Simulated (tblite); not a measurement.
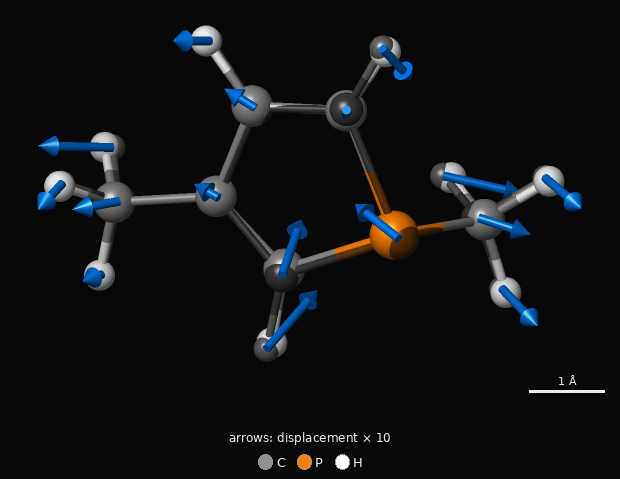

A relaxation of C$_{6}$H$_{9}$P. The starting structure is drawn faded, the final one solid; blue arrows show the displacements, 10 times their true length. The two geometries are superimposed by the best rigid fit.

Style: ball-and-stick. Shown at a tilt.

Method: GFN2-xTB geometry optimisation, gas phase in tblite 0.8.0. 

### Describe the change and its energy.

Over 51 geometry steps the energy falls by 13.6 kJ/mol. The atom that moves furthest after the best rigid fit is an H atom (0.13 Å). Largest moves by element: H 0.13 Å, C 0.11 Å, P 0.09 Å. Near-neighbour distances that change, for instance: C–P 1.884 → 1.806 Å, C–P 1.843 → 1.859 Å, C–H 1.091 → 1.077 Å, C–H 1.103 → 1.090 Å. Bond angles that change, for instance: C–C–C 117.5° → 114.4°, P–C–H 113.3° → 110.5°, P–C–H 125.8° → 123.3°. Cost: 0.23 s on 1 thread of Arm Neoverse V2, with other jobs on the host.
